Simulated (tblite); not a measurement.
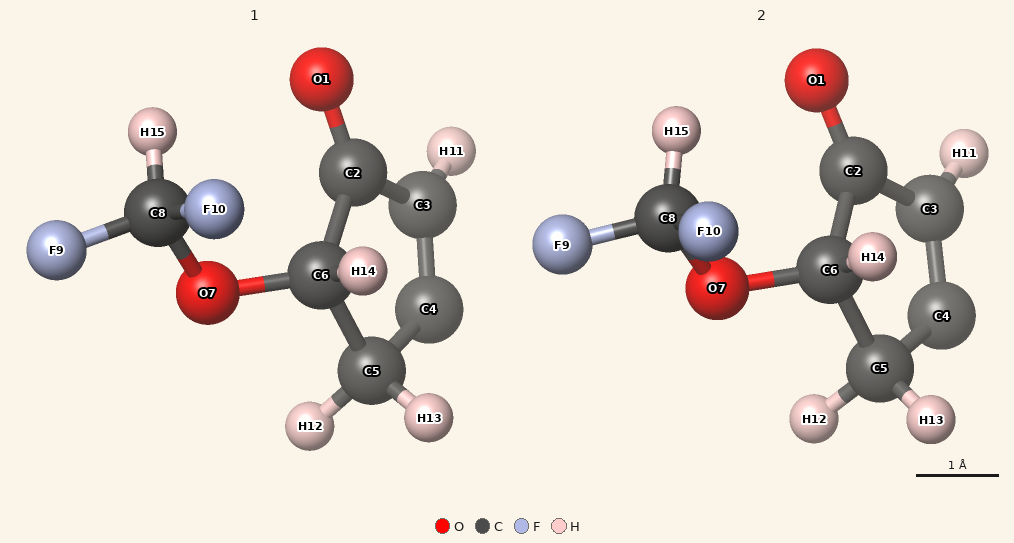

Two geometries of C$_{6}$H$_{5}$F$_{2}$O$_{2}$ (multiplicity 2), drawn at one scale. One is the start of a relaxation, the other its converged end. A ball-and-stick model, seen from a free direction.

These are results of tblite, GFN2-xTB geometry optimisation, gas phase, not measurements. 

Q: Which one is relaxed?

A: Structure 2 is the relaxed one. After 70 geometry steps the energy has fallen by 0.275 eV. F10 moves most after the best rigid fit: 0.35 Å. By element the largest moves are F 0.35 Å, H 0.34 Å, O 0.25 Å, C 0.14 Å. Near-neighbour distances that change, for instance: O7–C8 1.425 → 1.357 Å, C3–C4 1.281 → 1.318 Å, O1–C2 1.222 → 1.201 Å, C8–F9 1.356 → 1.335 Å. Among the angles between lasting bonds that change: C3–C4–C5 121.3° → 116.4°, F10–C8–H15 111.7° → 107.4°, C2–C3–H11 125.4° → 121.5°.

The GFN2-xTB geometry optimisation behind this (15 atoms in its input) took 0.36 s on one thread of Arm Neoverse V2, with a peak memory of 0.18 GiB. The host was shared with other jobs, which can slow a run.
